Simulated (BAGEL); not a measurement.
# HF/3-21G (density fitting with qzvpp-jkfit) run of Be2S2 ((BeS)2 ring)

What is the vertical electron affinity of Be2S2 ((BeS)2 ring) at HF/3-21G (density fitting with qzvpp-jkfit)? 

The results are computed with BAGEL 1.2.2.

4 further runs of the same task are left out: 4 set aside as unsound or not needed.

## 1. The structure to begin with

Be2S2 has 4 atoms, charge 0, and is taken as a singlet. The shape comes from GFN2-xTB, which is rough for such elements, and wasn't checked as a minimum.

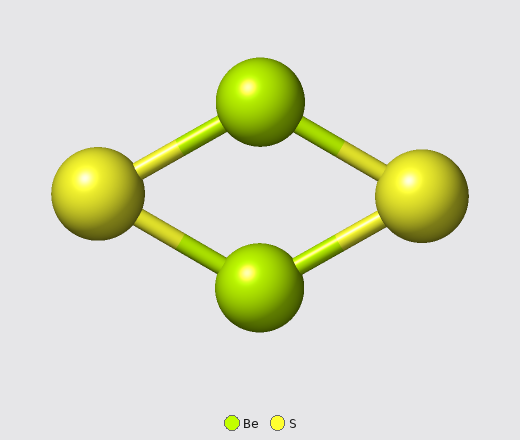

The structure, seen from a chosen angle (beryllium green, sulfur yellow).

## 2. The energy at HF/3-21G (density fitting with qzvpp-jkfit)

hf.json

```json
{ "bagel": [

{
  "title": "molecule",
  "basis": "3-21g",
  "df_basis": "qzvpp-jkfit",
  "angstrom": "true",
  "geometry": [
    { "atom": "Be", "xyz": [      -0.163610,       0.458440,      -0.865020 ] },
    { "atom": "S", "xyz": [       1.547970,       0.711670,       0.078920 ] },
    { "atom": "Be", "xyz": [       0.163550,      -0.458440,       0.865820 ] },
    { "atom": "S", "xyz": [      -1.547910,      -0.711670,      -0.079720 ] }
  ]
},

{
  "title": "hf"
},

{
  "title": "print",
  "file": "orbitals.molden",
  "orbitals": "true"
}

]}
```

The run is started by

```sh
BAGEL_NUM_THREADS=1 BAGEL hf.json > hf.out
```

The program printed:

```text
* using 1 threads per process

  ===============================================================
  ===============================================================

  *** Geometry ***

  { "atom" : "Be", "xyz" : [     -0.309178,      0.866326,     -1.634651 ] },
  { "atom" : "S", "xyz" : [      2.925239,      1.344861,      0.149137 ] },
  { "atom" : "Be", "xyz" : [      0.309065,     -0.866326,      1.636163 ] },
  { "atom" : "S", "xyz" : [     -2.925126,     -1.344861,     -0.150649 ] },

  Number of auxiliary basis functions:      358

  Since a DF basis is specified, we compute 2- and 3-index integrals:
    o Being stored without compression. Storage requirement is 0.006 GB

  Number of basis functions:       44
  Number of electrons      :       40

    * METHOD: MOLECULE                             0.23

  *** RHF ***

  === Nuclear Repulsion ===
   112.6218467434

      * DIIS with orbital gradients will be used.

  === RHF iteration (3-21g) ===
      0       -820.27838385          0.01742637           0.04
      1       -820.35728604          0.00698115           0.04
      2       -820.36966583          0.00198183           0.04
      3       -820.37106712          0.00028623           0.04
      4       -820.37110152          0.00005746           0.04
      5       -820.37110367          0.00001229           0.04
      6       -820.37110377          0.00000300           0.04
      7       -820.37110378          0.00000061           0.04
      8       -820.37110378          0.00000015           0.03
      9       -820.37110378          0.00000005           0.04
     10       -820.37110378          0.00000001           0.04
     11       -820.37110378          0.00000000           0.04
    * SCF iteration converged.

    * Permanent dipole moment:
           (    0.000054,     0.000329,    -0.002462) a.u.

    * METHOD: HF                                   0.58

    * METHOD: PRINT                                0.01

  ===============================================================
```

It took 1.3 s on 1 thread of Intel Xeon at 2.50GHz (Skylake/Cascade Lake), shared host.

## 3. The doublet anion, same level

calc.json

```json
{ "bagel": [

{
  "title": "molecule",
  "basis": "3-21g",
  "df_basis": "qzvpp-jkfit",
  "angstrom": "true",
  "geometry": [
    { "atom": "Be", "xyz": [   -0.163610,    0.458440,   -0.865020 ] },
    { "atom": "S", "xyz": [    1.547970,    0.711670,    0.078920 ] },
    { "atom": "Be", "xyz": [    0.163550,   -0.458440,    0.865820 ] },
    { "atom": "S", "xyz": [   -1.547910,   -0.711670,   -0.079720 ] }
  ]
},
{
  "title": "uhf",
  "charge": -1,
  "nopen": 1
},
{
  "title": "print",
  "file": "orbitals.molden",
  "orbitals": "true"
}

]}
```

The run is started by

```sh
BAGEL_NUM_THREADS=1 BAGEL calc.json > calc.out
```

The program printed:

```text
* using 1 threads per process

  ===============================================================
  ===============================================================

  *** Geometry ***

  { "atom" : "Be", "xyz" : [     -0.309178,      0.866326,     -1.634651 ] },
  { "atom" : "S", "xyz" : [      2.925239,      1.344861,      0.149137 ] },
  { "atom" : "Be", "xyz" : [      0.309065,     -0.866326,      1.636163 ] },
  { "atom" : "S", "xyz" : [     -2.925126,     -1.344861,     -0.150649 ] },

  Number of auxiliary basis functions:      358

  Since a DF basis is specified, we compute 2- and 3-index integrals:
    o Being stored without compression. Storage requirement is 0.006 GB

  Number of basis functions:       44
  Number of electrons      :       40

    * METHOD: MOLECULE                             0.21

  *** Open-shell HF ***

  === Nuclear Repulsion ===
   112.6218467434

      * DIIS with orbital gradients will be used.

  === UHF iteration (3-21g) ===
      0       -820.30491652          0.02743718           0.07
      1       -820.38317886          0.01292017           0.07
      2       -820.39832485          0.00488797           0.07
      3       -820.40177766          0.00128916           0.08
      4       -820.40324979          0.00022140           0.08
      5       -820.40355348          0.00009492           0.07
      6       -820.40362504          0.00003421           0.09
      7       -820.40363048          0.00000855           0.09
      8       -820.40363070          0.00000330           0.09
      9       -820.40363073          0.00000098           0.09
     10       -820.40363073          0.00000067           0.09
     11       -820.40363073          0.00000049           0.07
     12       -820.40363073          0.00000039           0.07
     13       -820.40363073          0.00000022           0.07
     14       -820.40363073          0.00000009           0.07
     15       -820.40363073          0.00000007           0.07
     16       -820.40363073          0.00000004           0.08
     17       -820.40363073          0.00000001           0.07
     18       -820.40363073          0.00000001           0.08
    * SCF iteration converged.

    * S^2 (UHF) is 0.8377

    * Permanent dipole moment:
           (    0.001945,    -0.005168,     0.009147) a.u.

    * METHOD: UHF                                  1.58

    * METHOD: PRINT                                0.01

  ===============================================================
```

It took 2.3 s on 1 thread of Intel Xeon at 2.50GHz (Skylake/Cascade Lake), shared host.

## 4. Outcome

At HF/3-21G (density fitting with qzvpp-jkfit):

| quantity | value |
| --- | --- |
| singlet Be2S2: total energy | -820.37110 Eh |
| singlet Be2S2: dipole moment | 0.01 D |
| singlet Be2S2: HOMO energy | -9.53 eV |
| singlet Be2S2: LUMO energy | -0.36 eV |
| singlet Be2S2: HOMO–LUMO gap | 9.17 eV |
| doublet anion: total energy | -820.40363 Eh |
| doublet anion: ⟨S²⟩ | 0.838 |
| vertical electron affinity (to the doublet anion) | 0.885 eV |

At fixed nuclei the extra electron is bound by 0.89 eV (85.4 kJ/mol). The basis has no diffuse functions, so the error can be as large as this value.
